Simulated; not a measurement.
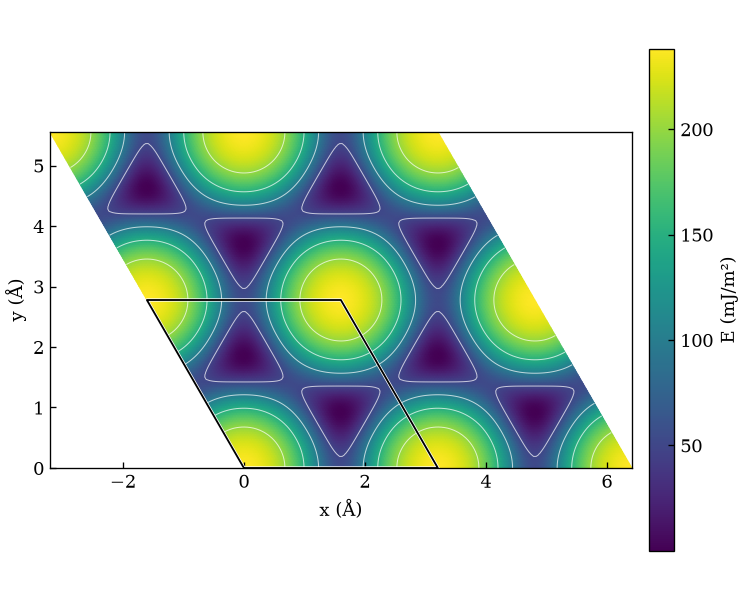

A bilayer of two GaN sheets of the honeycomb type (4 atoms in the cell). The upper layer of a bilayer is slid over the lower one; relaxed at each slide: the heights of all atoms; the origin of the map has Ga3 above Ga1. Places are given modulo a cell vector. The map is drawn in real space over the plane of the slide. The scan uses a 6 × 6 grid; 7 points were computed and 29 follow by symmetry. Energies are in mJ/m², from the lowest grid point. Computed with DFT PBE+D3(BJ), scalar-relativistic, plane waves, PAW. Settings: cutoff 420 eV, k-mesh 9×9×1, gaussian smearing 0.05 eV, no spin polarisation.

In the figure: a smooth colour map with a few white contour lines, the outline of one cell of the 2 × 2 shown. Between grid points the surface is interpolated.

The lowest grid point is at (2/6, 4/6) of the cell vectors; the map holds 2 wells of about this depth. The highest grid point, (0/6, 0/6) of the cell vectors, lies 238 mJ/m² above the lowest. On the interpolated surface the easiest way out of the lowest well to a well of about the same depth near (4/6, 2/6) of the cell vectors passes a barrier of about 54 mJ/m². Facing atoms of the upper layer at the lowest point: Ga above N, N above a hollow; at the highest: Ga above Ga, N above N. The relaxed distance between the facing planes is 3.04 Å at the lowest and 3.94 Å at the highest point.

The scan is repeated rigidly (the distance between the facing planes is held at 4.10 Å); all else is set up alike. At a held distance the lowest stacking need not be the one that binds best once the distance relaxes.

### What will the new map look like?

The lowest place stays at (2/6, 4/6) of the cell vectors. The span from the lowest to the highest grid point shrinks from 238 to 60 mJ/m². The easiest pass out of the lowest well goes from about 54 to about 6.6 mJ/m² on the interpolated surfaces. In the new map: facing atoms of the upper layer at the lowest point: Ga above N, N above a hollow; at the highest: Ga above Ga, N above N.

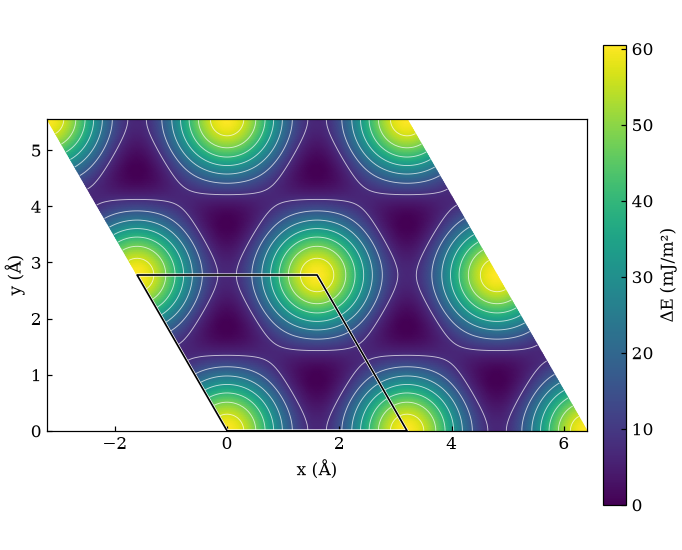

The map after the change, on a colour scale of its own. Drawn: a smooth colour map with a few white contour lines, the outline of one cell of the 2 × 2 shown. Between grid points the surface is interpolated.

PAW datasets: the set soft_1.

Of two timed runs behind this (inputs of 4 atoms), the shorter took 87 s of wall time and the longer 6 min, on one thread of Arm Neoverse V1. Launch command: `dft run input.yaml --threads 1 --pin off --max-ram 3072MiB --backend cpu --events-out ev --progress --plain --runs-dir out`. The hosts were shared, so the times are rough. The program was a development build.
